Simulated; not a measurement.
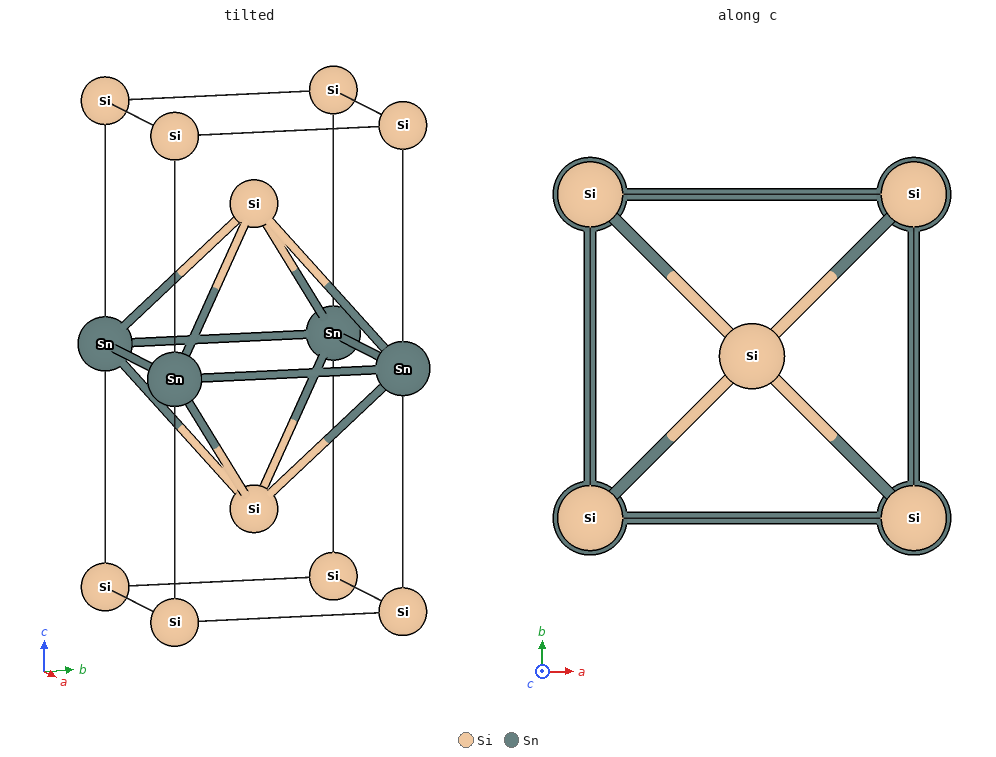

We look at a ball-and-stick model of the crystal slightly off an axis and along the c axis. Lines trace the edges of the conventional unit cell. Cell: a = 3.28 Å, b = 3.28 Å, c = 6.78 Å, α = 90.00°, β = 90.00°, γ = 90.00°.

The cell started as a structure type filled with these elements by a generator (whether the compound takes this form wasn't checked). Earlier steps of the study may have refined or changed the cell and positions. It went into a calculation with the program.

Describe the crystal.

Answer. It has the composition Si3Sn. The space group is P4/mmm (No. 123); the lattice is primitive tetragonal. The cell comprises 1 formula unit: 3 Si, 1 Sn.

Electronic-structure method: DFT PBE, scalar-relativistic, plane waves, PAW. Parameters: 420 eV cutoff, the zone sampled with 14×14×8 points, Gaussian smearing of 0.1 eV, no spin polarisation.

What is the band gap, if any?

Answer. A metal: bands cross the Fermi level.

How charged are the atoms, by the Bader scheme?

Answer. Si -0.13 to -0.08 e; Sn +0.33 e.

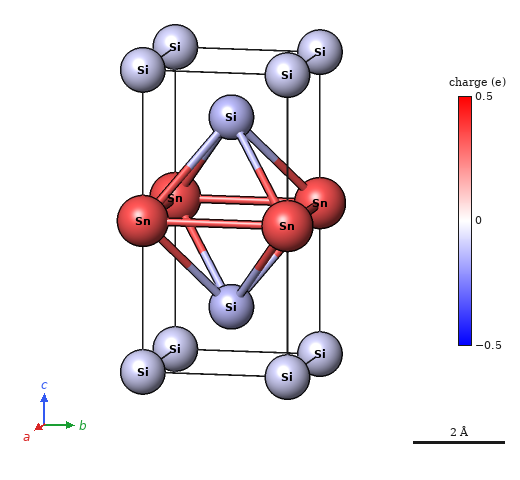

The atoms coloured by those charges. The run's cell of 4 atoms is drawn.

Is the structure in equilibrium?

Answer. Yes. All forces vanish to within 0.01 eV/Å. The pressure is 0.0 GPa, close to zero.

Time and hardware: the PBE single point behind this (4 atoms in its input) took 84 s (wall time) on one thread of Intel Xeon Platinum 8259CL (Skylake/Cascade Lake), with a peak memory of 0.63 GiB. The command was `dft run input.yaml --threads 1 --pin off --max-ram 2560MiB --backend cpu --events-out ev --progress --plain --runs-dir out`. The host was shared with other jobs. The program was a development build.
